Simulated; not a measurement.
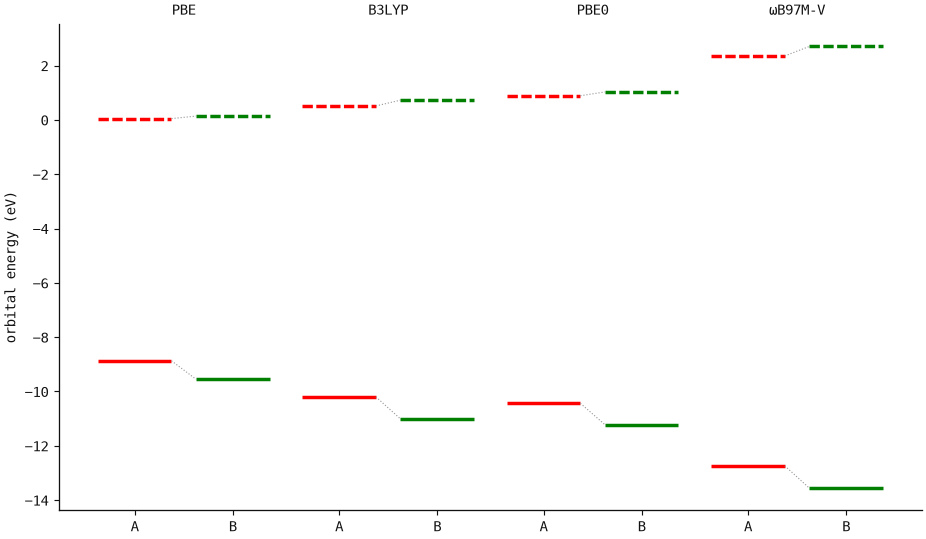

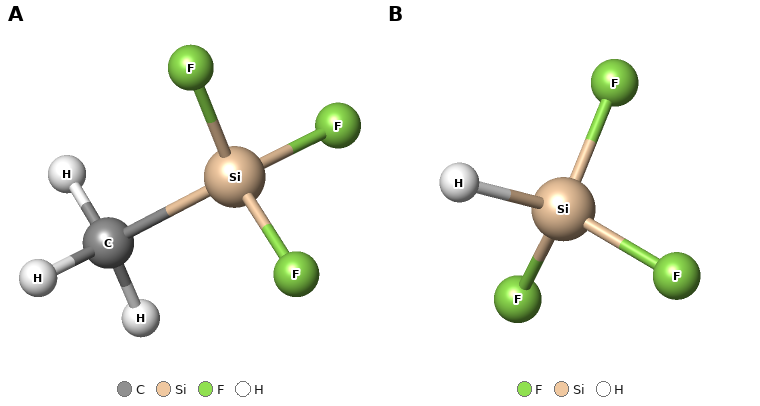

One change: A, CH₃F₃Si (SMILES C[Si](F)(F)F), becomes B, SiHF₃ (SMILES F[SiH](F)F). CH₃ on Si is replaced by H. HOMO (solid) and LUMO (dashed) computed in def2-TZVPP at PBE0-D4/def2-TZVP geometries, both minima by their frequencies, gas phase. Empty levels above zero depend strongly on the basis.

### What does the change do to HOMO and LUMO?

PBE: the HOMO falls by 0.68 eV, the LUMO rises by 0.09 eV, and the separation goes from 8.92 to 9.69 eV. B3LYP: the HOMO falls by 0.81 eV, the LUMO rises by 0.21 eV, and the separation goes from 10.71 to 11.73 eV. PBE0: the HOMO falls by 0.79 eV, the LUMO rises by 0.14 eV, and the separation goes from 11.32 to 12.25 eV. ωB97M-V: the HOMO falls by 0.82 eV, the LUMO rises by 0.35 eV, and the separation goes from 15.09 to 16.26 eV.

### Do the functionals agree on the effect?

They agree on the direction for both levels; the HOMO shift lies between −0.82 and −0.68 eV and the LUMO shift between 0.09 and 0.35 eV, while the separations themselves differ by up to 6.6 eV between functionals.
